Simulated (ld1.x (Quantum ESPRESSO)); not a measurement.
# Pseudopotential generation for iron: TM, PBE

Task: generate the file, and judge it by its errors in other configurations, its logarithmic derivatives, its ghosts and its cutoff.

Method: ld1.x (Quantum ESPRESSO) 7.5, PBE, scalar-relativistic.

### Step 1. The atom and the settings

The settings as typed:

* element: iron (Fe, Z = 26)
* type: norm-conserving Troullier–Martins (Kleinman–Bylander form)
* frozen core: [Ar]
* valence charge: 8
* reference configuration: 3d6 4s2 4p0
* partial waves: 4s (bound): rc 2.20 bohr; 4p (bound, empty): rc 3.05 bohr; 3d (bound): rc 1.65 bohr
* local potential: all-electron potential smoothed inside 1.95 bohr (lloc = -2)
* core correction: Bessel-smoothed model core inside 1.30 bohr

An earlier all-electron run gives the scale for the radii.

All-electron outer shells of the reference configuration (PBE, scalar-relativistic, ld1.x):

```
shell  level (eV)  outermost node (bohr)  outermost maximum (bohr)
   3s      -94.02                   0.33                      0.70
   3p      -60.04                   0.30                      0.72
   3d       -7.50                      –                      0.71
   4s       -5.29                   1.00                      2.41
   4p       -1.33                   1.10                      3.33
```

### Step 2. Generating the potential

Input file Fe.in:

```
 &input
   title='Fe', zed=26., rel=1, dft='PBE', iswitch=3,
   config='[Ar] 3d6 4s2 4p0',
   nld=3, rlderiv=3.30, eminld=-3.0, emaxld=5.0, deld=0.02
 /
 &inputp
   pseudotype=2, tm=.true., lloc=-2, rcloc=1.95,
   nlcc=.true., new_core_ps=.true., rcore=1.30,
   file_pseudopw='Fe.UPF', file_wfcaegen='ae.wfc', file_wfcncgen='nc.wfc', file_beta='beta', file_chi='chi'
 /
3
4S  1  0   2.00   0.00  2.20  2.20  0.0
4P  2  1   0.00   0.00  3.05  3.05  0.0
3D  3  2   6.00   0.00  1.65  1.65  0.0
 &test
   configts(1)='3d6 4s2 4p0'
 /
```

Run with:

```
ld1.x < Fe.in > Fe.out
```

The output, Fe.out (without the banner and most projector matrices):

```text
     Program LD1 v.7.5
     --------------------------- All-electron run ----------------------------

     Fe
     scalar relativistic calculation

     atomic number is 26.00
     dft =PBE   lsd =0 sic =0 latt =0  beta=0.20 tr2=1.0E-14
     Exchange-correlation= PBE
                           (   1   4   3   4   0   0   0)
     mesh =1191 r(mesh) = 101.18024 a.u. xmin = -7.00 dx = 0.01250
     1 Ry =  13.60569312 eV, c = 137.03599908

     n l     nl                  e(Ry)          e(Ha)          e(eV)
     1 0     1S 1( 2.00)      -514.4115      -257.2057     -6998.9247
     2 0     2S 1( 2.00)       -60.2488       -30.1244      -819.7264
     2 1     2P 1( 6.00)       -51.3354       -25.6677      -698.4539
     3 0     3S 1( 2.00)        -6.9102        -3.4551       -94.0175
     3 1     3P 1( 6.00)        -4.4131        -2.2065       -60.0427
     3 2     3D 1( 6.00)        -0.5516        -0.2758        -7.5048
     4 0     4S 1( 2.00)        -0.3889        -0.1945        -5.2918
     4 1     4P 1( 0.00)        -0.0974        -0.0487        -1.3253

     final scf error:  5.6E-15 reached in  30 iterations

     Etot =   -2544.902313 Ry,   -1272.451157 Ha,  -34625.159902 eV

     Ekin =    2575.339029 Ry,    1287.669514 Ha,   35039.272513 eV
     Encl =   -6085.383349 Ry,   -3042.691675 Ha,  -82795.858387 eV
     Eh   =    1076.231767 Ry,     538.115884 Ha,   14642.879154 eV
     Exc  =    -111.089760 Ry,     -55.544880 Ha,   -1511.453182 eV

     normalization and overlap integrals

     s(1S/1S) =  1.000000  <r> =   0.0585  <r2> =    0.0046  r(max) =   0.0385
     s(2S/2S) =  1.000000  <r> =   0.2669  <r2> =    0.0841  r(max) =   0.2213
     s(2P/2P) =  1.000000  <r> =   0.2355  <r2> =    0.0682  r(max) =   0.1790
     s(3S/3S) =  1.000000  <r> =   0.8106  <r2> =    0.7587  r(max) =   0.6990
     s(3P/3P) =  1.000000  <r> =   0.8577  <r2> =    0.8683  r(max) =   0.7167
     s(3D/3D) =  1.000000  <r> =   1.1409  <r2> =    1.7649  r(max) =   0.7078
     s(4S/4S) =  1.000000  <r> =   2.9886  <r2> =   10.4166  r(max) =   2.4095
     s(4P/4P) =  1.000000  <r> =   4.4716  <r2> =   24.1571  r(max) =   3.3348

     ------------------------ End of All-electron run ------------------------

     --------------------- Generating NC pseudopotential ---------------------

      Generating local potential from pseudized AE potential:
      Matching radius rcloc =   1.9500
      Enforcing V''(0)=0 (lloc=-2)

      Local pseudo, rcloc= 1.948 Estimated cut-off energy=     8.58 Ry

      Computing core charge for nlcc:

       r > 1.31 : true rho core
      Core charge pseudized with two Bessel functions
      Integrated core pseudo-charge :   8.43

      Wfc   4S  rcut= 2.208  Using Troullier-Martins method

      Wfc   4P  rcut= 3.055  Using Troullier-Martins method

      Wfc   3D  rcut= 1.635  Using Troullier-Martins method

     ------------------- End of pseudopotential generation -------------------

     [... the all-electron block is printed once more ...]


     Computing logarithmic derivative in   3.31406
     Computing logarithmic derivative in   3.31406
     Computing the partial wave expansion
     R is outside the sphere for l=    0 j= 0.00
     R is outside the sphere for l=    1 j= 0.00
     R is outside the sphere for l=    2 j= 0.00

     ---------------------- Testing the pseudopotential ----------------------

     Fe
     scalar relativistic calculation

     atomic number is 26.00   valence charge is  8.00
     dft =PBE   lsd =0 sic =0 latt =0  beta=0.20 tr2=1.0E-14
     mesh =1191 r(mesh) = 101.18024 xmin = -7.00 dx = 0.01250

     n l     nl             e AE (Ry)        e PS (Ry)    De AE-PS (Ry)
     3 2     3D   1( 6.00)       -0.55159       -0.55159        0.00000
     1 0     4S   1( 2.00)       -0.38894       -0.38894        0.00000
     2 1     4P   1( 0.00)       -0.09741       -0.09741        0.00000

     eps = 5.3E-15  iter =  7

     Etot =   -2544.902313 Ry,   -1272.451157 Ha,  -34625.159902 eV
     Etotps =   -56.343227 Ry,     -28.171614 Ha,    -766.588662 eV

     Ekin =      63.933084 Ry,      31.966542 Ha,     869.853926 eV
     Encl =     -84.552002 Ry,     -42.276001 Ha,   -1150.388599 eV
     Ehrt =      38.796464 Ry,      19.398232 Ha,     527.852786 eV
     Ecxc =     -26.610237 Ry,     -13.305119 Ha,    -362.050724 eV
     (Ecc =     -14.572373 Ry,      -7.286187 Ha,    -198.267240 eV)
     Epseu=     -47.910536 Ry,     -23.955268 Ha,    -651.856051 eV

     ---------------------- End of pseudopotential test ----------------------
```

Wall time 1.4 s (1 thread of Neoverse-V1, shared host). (Generation and the later configuration tests together.)

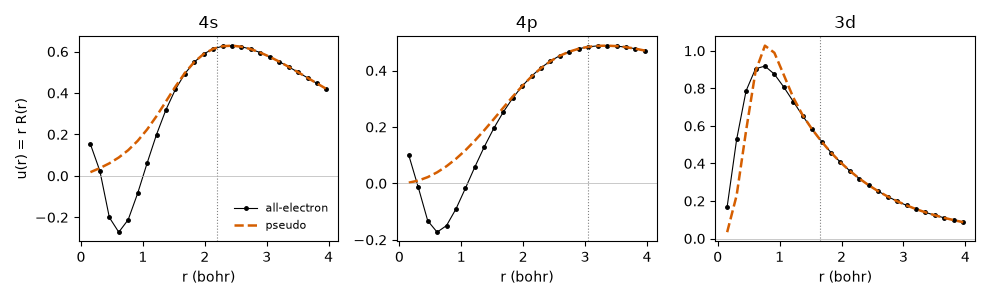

Bound waves of the atom and their pseudo partners (4s, 4p, 3d), with the matching radii dotted. The curves join 26 sampled radii, too few to resolve the innermost nodes.

### Step 3. Configuration tests

Input file Fe.test.in:

```
 &input
   title='Fe', zed=26., rel=1, dft='PBE', iswitch=2,
   config='[Ar] 3d6 4s2 4p0'
 /
 &test
   file_pseudo='Fe.UPF', nconf=8,
   configts(1)='3d6 4s2 4p0',
   configts(2)='3d6 4s1 4p0',
   configts(3)='3d6 4s0 4p0',
   configts(4)='3d5 4s0 4p0',
   configts(5)='3d6 4s1 4p1',
   configts(6)='3d6.5 4s1.5 4p0',
   configts(7)='3d7 4s0 4p0',
   configts(8)='3d6 4s1.5 4p0'
 /
```

Run with:

```
ld1.x < Fe.test.in > Fe.test.out
```

Fe.test.out, the pseudopotential blocks:

```text
     ---------------------- Testing the pseudopotential ----------------------

     Fe
     scalar relativistic calculation

     atomic number is 26.00   valence charge is  8.00
     dft =PBE   lsd =0 sic =0 latt =0  beta=0.20 tr2=1.0E-14
     mesh =1191 r(mesh) = 101.18024 xmin = -7.00 dx = 0.01250

     n l     nl             e AE (Ry)        e PS (Ry)    De AE-PS (Ry)
     3 2     3D   1( 6.00)       -0.55159       -0.55159        0.00000
     1 0     4S   1( 2.00)       -0.38894       -0.38894        0.00000
     2 1     4P   1( 0.00)       -0.09741       -0.09741        0.00000

     eps = 3.9E-15  iter =  6

     Etot =   -2544.902313 Ry,   -1272.451157 Ha,  -34625.159902 eV
     Etotps =   -56.343228 Ry,     -28.171614 Ha,    -766.588666 eV

     Ekin =      63.933084 Ry,      31.966542 Ha,     869.853919 eV
     Encl =     -84.552003 Ry,     -42.276001 Ha,   -1150.388599 eV
     Ehrt =      38.796464 Ry,      19.398232 Ha,     527.852786 eV
     Ecxc =     -26.610237 Ry,     -13.305119 Ha,    -362.050724 eV
     (Ecc =     -14.572373 Ry,      -7.286187 Ha,    -198.267240 eV)
     Epseu=     -47.910536 Ry,     -23.955268 Ha,    -651.856048 eV

     ---------------------- End of pseudopotential test ----------------------

     ---------------------- Testing the pseudopotential ----------------------

     Fe
     [...]
     n l     nl             e AE (Ry)        e PS (Ry)    De AE-PS (Ry)
     3 2     3D   1( 6.00)       -1.17273       -1.16840       -0.00433
     1 0     4S   1( 1.00)       -0.90612       -0.90710        0.00097
     2 1     4P   1( 0.00)       -0.53939       -0.54035        0.00096

     eps = 2.1E-15  iter =  7

     Etot =   -2544.260749 Ry,   -1272.130374 Ha,  -34616.430970 eV
     Etotps =   -55.701239 Ry,     -27.850619 Ha,    -757.853961 eV
     dEtot_ae =       0.641565 Ry
     dEtot_ps =       0.641989 Ry,   Delta E=      -0.000424 Ry

     [...]
     ---------------------- End of pseudopotential test ----------------------

     ---------------------- Testing the pseudopotential ----------------------

     Fe
     [...]
     n l     nl             e AE (Ry)        e PS (Ry)    De AE-PS (Ry)
     3 2     3D   1( 6.00)       -1.89018       -1.88358       -0.00660  !
     1 0     4S   1( 0.00)       -1.48462       -1.48918        0.00456
     2 1     4P   1( 0.00)       -1.05088       -1.05621        0.00533  !

     eps = 6.2E-15  iter =  8

     Etot =   -2543.069838 Ry,   -1271.534919 Ha,  -34600.227810 eV
     Etotps =   -54.507805 Ry,     -27.253902 Ha,    -741.616462 eV
     dEtot_ae =       1.832475 Ry
     dEtot_ps =       1.835423 Ry,   Delta E=      -0.002948 Ry

     [...]
     ---------------------- End of pseudopotential test ----------------------

     ---------------------- Testing the pseudopotential ----------------------

     Fe
     [...]
     n l     nl             e AE (Ry)        e PS (Ry)    De AE-PS (Ry)
     3 2     3D   1( 5.00)       -3.17627       -3.21827        0.04199  !
     1 0     4S   1( 0.00)       -2.30054       -2.31724        0.01670  !
     2 1     4P   1( 0.00)       -1.77381       -1.78960        0.01579  !

     eps = 3.7E-16  iter =  7

     Etot =   -2540.554477 Ry,   -1270.277238 Ha,  -34566.004573 eV
     Etotps =   -51.977159 Ry,     -25.988579 Ha,    -707.185270 eV
     dEtot_ae =       4.347837 Ry
     dEtot_ps =       4.366069 Ry,   Delta E=      -0.018233 Ry

     [...]
     ---------------------- End of pseudopotential test ----------------------

     ---------------------- Testing the pseudopotential ----------------------

     Fe
     [...]
     n l     nl             e AE (Ry)        e PS (Ry)    De AE-PS (Ry)
     3 2     3D   1( 6.00)       -0.67538       -0.67403       -0.00135
     1 0     4S   1( 1.00)       -0.46745       -0.46755        0.00010
     2 1     4P   1( 1.00)       -0.15585       -0.15585       -0.00001

     eps = 3.4E-15  iter =  9

     Etot =   -2544.600603 Ry,   -1272.300302 Ha,  -34621.054926 eV
     Etotps =   -56.041433 Ry,     -28.020716 Ha,    -762.482537 eV
     dEtot_ae =       0.301710 Ry
     dEtot_ps =       0.301795 Ry,   Delta E=      -0.000085 Ry

     [...]
     ---------------------- End of pseudopotential test ----------------------

     ---------------------- Testing the pseudopotential ----------------------

     Fe
     [...]
     n l     nl             e AE (Ry)        e PS (Ry)    De AE-PS (Ry)
     3 2     3D   1( 6.50)       -0.40285       -0.39367       -0.00918  !
     1 0     4S   1( 1.50)       -0.34832       -0.35089        0.00257
     2 1     4P   1( 0.00)       -0.07918       -0.08051        0.00132

     eps = 9.5E-15  iter = 11

     Etot =   -2544.955774 Ry,   -1272.477887 Ha,  -34625.887277 eV
     Etotps =   -56.393478 Ry,     -28.196739 Ha,    -767.272358 eV
     dEtot_ae =      -0.053461 Ry
     dEtot_ps =      -0.050250 Ry,   Delta E=      -0.003211 Ry

     [...]
     ---------------------- End of pseudopotential test ----------------------

     ---------------------- Testing the pseudopotential ----------------------

     Fe
     [...]
     n l     nl             e AE (Ry)        e PS (Ry)    De AE-PS (Ry)
     3 2     3D   1( 7.00)       -0.84460       -0.82611       -0.01849  !
     1 0     4S   1( 0.00)       -0.79203       -0.80140        0.00937  !
     2 1     4P   1( 0.00)       -0.46057       -0.46839        0.00782  !

     eps = 2.2E-15  iter =  9

     Etot =   -2544.414572 Ry,   -1272.207286 Ha,  -34618.523850 eV
     Etotps =   -55.836725 Ry,     -27.918362 Ha,    -759.697342 eV
     dEtot_ae =       0.487741 Ry
     dEtot_ps =       0.506503 Ry,   Delta E=      -0.018762 Ry

     [...]
     ---------------------- End of pseudopotential test ----------------------

     ---------------------- Testing the pseudopotential ----------------------

     Fe
     [...]
     n l     nl             e AE (Ry)        e PS (Ry)    De AE-PS (Ry)
     3 2     3D   1( 6.00)       -0.84863       -0.84650       -0.00213
     1 0     4S   1( 1.50)       -0.63870       -0.63900        0.00030
     2 1     4P   1( 0.00)       -0.30701       -0.30726        0.00024

     eps = 7.2E-15  iter =  7

     Etot =   -2544.646255 Ry,   -1272.323128 Ha,  -34621.676053 eV
     Etotps =   -56.087082 Ry,     -28.043541 Ha,    -763.103626 eV
     dEtot_ae =       0.256058 Ry
     dEtot_ps =       0.256146 Ry,   Delta E=      -0.000087 Ry

     [...]
     ---------------------- End of pseudopotential test ----------------------
```

Energies count from the reference configuration 3d6 4s2 4p0; the error is all-electron less pseudo.

```tsv
valence configuration	charge	ΔE all-electron (eV)	error AE − PS (meV)
3d6 4s1 4p0	+1	8.729	-5.8
3d6 4s0 4p0	+2	24.932	-40
3d5 4s0 4p0	+3	59.155	-248
3d6 4s1 4p1	0	4.105	-1.2
3d6.5 4s1.5 4p0	0	-0.727	-44
3d7 4s0 4p0	+1	6.636	-255
3d6 4s1.5 4p0	+0.5	3.484	-1.2
```

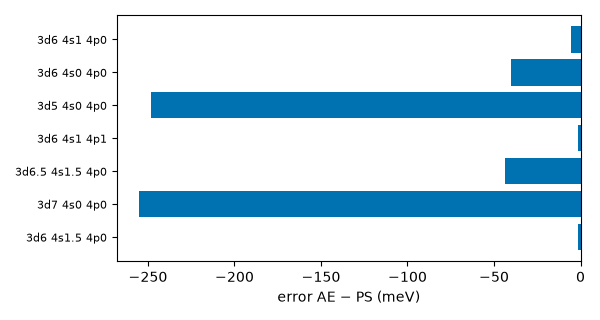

Error of the potential in each test configuration.

### Step 4. Does it scatter like the atom?

Taken from the files of the generation run. The phase is arctan(r·u′/u) with u = r·R, unwrapped, with energies in Ry. A pole is an energy at which the radial function vanishes at the test radius. The pseudo phase is shifted by a multiple of π to meet the all-electron one at the reference energy. Levels narrower than the energy grid can be missing from the poles. The last column is the largest difference on the grid between −1 and +1 Ry.

| channel | radius (bohr) | reference (Ry) | poles AE | poles PS | window around the reference with phases within 0.05 rad (Ry) | largest difference near zero (rad) |
| --- | --- | --- | --- | --- | --- | --- |
| s | 3.31 | -0.39 | 0.30, 4.88 | 0.29, 2.75 | below 1.2 | 0.016 |
| p | 3.31 | -0.10 | 1.02 | 0.98, 4.01 | below 1.7 | 0.009 |
| d | 3.31 | -0.55 | -0.51, 2.34 | -0.51, 2.53 | below 0.6 | 0.132 |

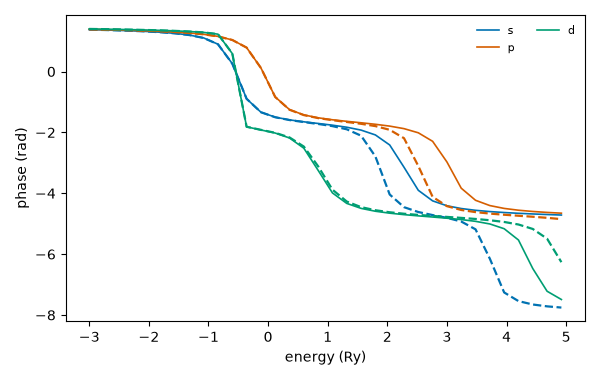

Phases by channel: all-electron solid, pseudo dashed.

### Step 5. Cutoff and ghost test in a Bessel basis

This step uses the generator's waves and projectors in a separate script. Basis: spherical Bessel functions vanishing at 20 bohr, q² up to the cutoff; potential fixed at the reference.

All-electron valence levels (Ry): 4s -0.3889, 4p -0.0974, 3d -0.5516. The lowest levels of each channel (Ry) by cutoff; the last column sums, over occupied levels, occupation times the distance from the level at 400 Ry. A positive value at high cutoff is not a bound level.

```
cutoff (Ry)     s #1     p #1     d #1    f #1  Σ f·Δε (mRy)
          8  -0.3863  -0.0972   0.0573  0.1111        3658.4
         15  -0.3873  -0.0974   0.0570  0.1111        3654.6
         21  -0.3886  -0.0974   0.0566  0.1111        3649.7
         35  -0.3889  -0.0974   0.0520  0.1111        3621.6
         45  -0.3889  -0.0974  -0.1076  0.1111        2664.1
         60  -0.3889  -0.0974  -0.4507  0.1111         605.5
         80  -0.3889  -0.0974  -0.5419  0.1111          58.4
        100  -0.3889  -0.0974  -0.5511  0.1111           2.9
        110  -0.3889  -0.0974  -0.5513  0.1111           1.7
        140  -0.3889  -0.0974  -0.5514  0.1111           1.3
        160  -0.3889  -0.0974  -0.5515  0.1111           0.7
        200  -0.3889  -0.0974  -0.5516  0.1111           0.1
        400  -0.3889  -0.0974  -0.5516  0.1111           0.0
```

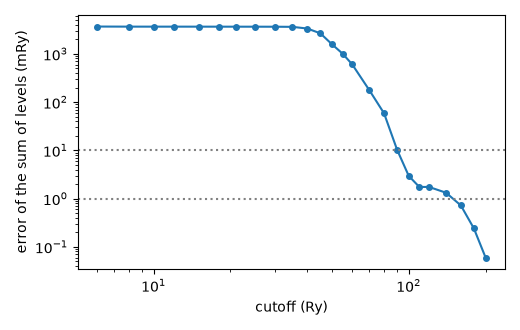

Occupation-weighted error of the valence levels against the cutoff; the dotted lines mark 10 and 1 mRy.

The sum stays within 10 mRy from 100 Ry and within 1 mRy from 160 Ry. The sum leaves out empty levels, which can need more. Ghost test: no level below the all-electron spectrum of its channel (s, p, d, f tested).

### Step 6. Summary of results

| quantity | value |
| --- | --- |
| cutoffs for 10 and 1 mRy, occupied levels | 100 Ry and 160 Ry |
| bound ghosts | none found |
| largest test error (AE − PS) | -255 meV, for 3d7 4s0 4p0 |
| largest phase difference near zero energy, channels read | 0.132 rad |

**Reading.** By total energies transferability is poor: the largest error is 255 meV on 6.6 eV, for 3d7 4s0 4p0. The potential is hard: the looser tolerance needs 100 Ry. The slowest occupied level is 3d: taken alone it needs 100 Ry to come within 1 mRy, against 18 Ry for 4s. It is free of bound ghosts as far as tested. Of the channels read, d scatters worst near zero energy, by up to 0.13 rad. These are tests on the free atom; a crystal test is still owed.
